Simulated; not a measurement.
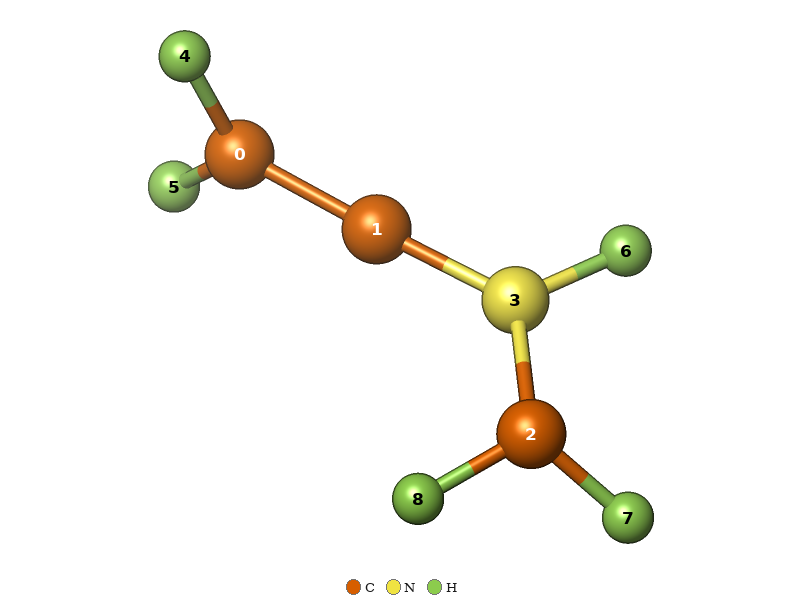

The structure as it stands in the input. Atoms are numbered from 0, in the order of the input.

Input file:

```yaml
crystal:
  periodic: [false, false, false]
  atoms:
    - {symbol: C, position_ang: [-0.320138, 1.539179, -1.029072]}
    - {symbol: C, position_ang: [0.011373, 0.391605, -0.512076]}
    - {symbol: C, position_ang: [0.265796, -1.135431, 1.344525]}
    - {symbol: N, position_ang: [0.389053, -0.747112, 0.006614]}
    - {symbol: H, position_ang: [0.346376, 2.398233, -0.989475]}
    - {symbol: H, position_ang: [-1.276970, 1.689011, -1.524197]}
    - {symbol: H, position_ang: [0.881622, -1.415982, -0.585323]}
    - {symbol: H, position_ang: [0.035141, -2.163332, 1.462069]}
    - {symbol: H, position_ang: [-0.408047, -0.532813, 1.898047]}
basis:
  gaussian: {orbitals: def2-SVP}
hamiltonian: {xc: pbe, dispersion: d4}
relax: {f_tol: 0.03, max_steps: 250}
```

Command:

```sh
dft run in.yaml --threads 2 --pin off --events-out ev --progress --plain --max-ram 4352MiB
```

Result (its end):

```
936 factors; their error is unknown
mean field -4669.71102024 eV, -171.6087147499 hartree, gradient 2.6e-5 eV, S^2 0.000000; 1 other end points of the search recorded, 0 dependent functions left out
the calculation of the forces begins
reference -4669.71104918 eV, -171.6087158136 hartree; 15, 15 occupied and 66, 66 virtual orbitals, 936 factors
Total energy: -4669.84585529 eV, -171.6136698469 hartree
Atom 0 at    -0.348561     1.420700    -0.980254 Å, force     0.004311     0.002269     0.001501 eV/Å
Atom 1 at    -0.502972     0.099728    -0.855951 Å, force    -0.005099    -0.008215    -0.003999 eV/Å
Atom 2 at     0.171405    -1.006112     1.230375 Å, force    -0.003107    -0.000184    -0.003365 eV/Å
Atom 3 at     0.209752    -0.759873    -0.081448 Å, force     0.003264     0.007592     0.012629 eV/Å
Atom 4 at     0.484704     1.970401    -0.490296 Å, force    -0.000967    -0.001189     0.000994 eV/Å
Atom 5 at    -1.040306     2.021367    -1.593778 Å, force    -0.002063     0.001284     0.000778 eV/Å
Atom 6 at     0.781892    -1.422526    -0.626225 Å, force     0.003334    -0.003966    -0.006392 eV/Å
Atom 7 at     0.640515    -1.921746     1.609626 Å, force    -0.002921     0.000969    -0.000168 eV/Å
Atom 8 at    -0.472224    -0.378581     1.859063 Å, force     0.003248     0.001440    -0.001977 eV/Å
Dipole moment:     0.335617    -0.283986     0.191998 e Å
```

The run behind this (9 atoms in its input) needed 19 s of wall time on 2 threads of Arm Neoverse V2. The host was shared, so the time is rough. The program was a development build.
